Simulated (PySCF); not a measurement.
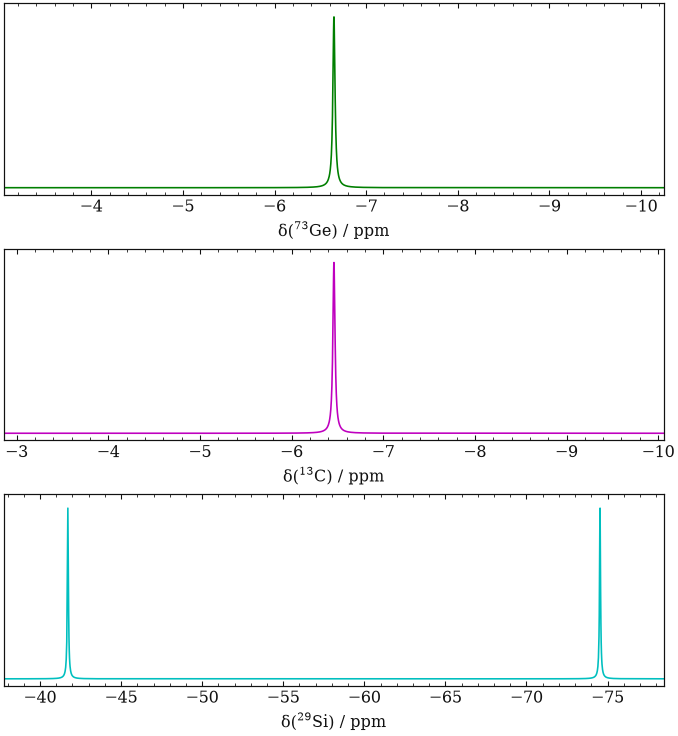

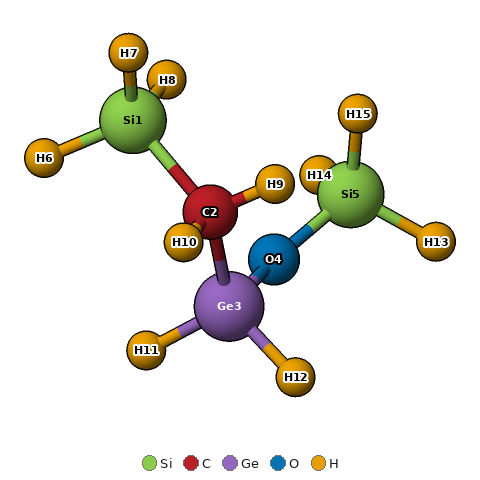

Spectrum and numbered structure of CH₁₀GeOSi₂, SMILES [SiH3][CH2][GeH2][O][SiH3], singlet. GIAO shifts, PBE0/pcSseg-1 in PySCF 2.14.0, at a GFN2-xTB geometry (no frequency check), against GeMe₄ for ⁷³Ge, TMS for ¹³C and TMS for ²⁹Si computed at the same level. Gas phase, fully decoupled, line heights follow the number of nuclei, widths are arbitrary (no quadrupolar broadening); values of one conformer, averaged over nuclei that symmetry or rotation about single bonds exchange, these motions taken as fast; other conformers aren't averaged in.

Where does the ⁷³Ge line lie?

At −6.6 ppm (Ge3).

Where does the ¹³C line lie?

At −6.5 ppm (C2).

Assign the ²⁹Si signals to the numbered atoms.

| δ (ppm) | nuclei | atoms |
| --- | --- | --- |
| −41.7 | 1 | Si5 |
| −74.5 | 1 | Si1 |

Known limits of this run: the tight-binding geometry is rougher than a DFT one and adds to the error; relativity, spin-orbit coupling included, is left out, which matters for Ge nuclei and their neighbours.

Run time: the PBE0/pcSseg-1 NMR shielding run behind this (15 atoms in its input) took 23 s on one thread of Arm Neoverse V1, with a peak memory of 0.84 GiB. The host was shared with other jobs.
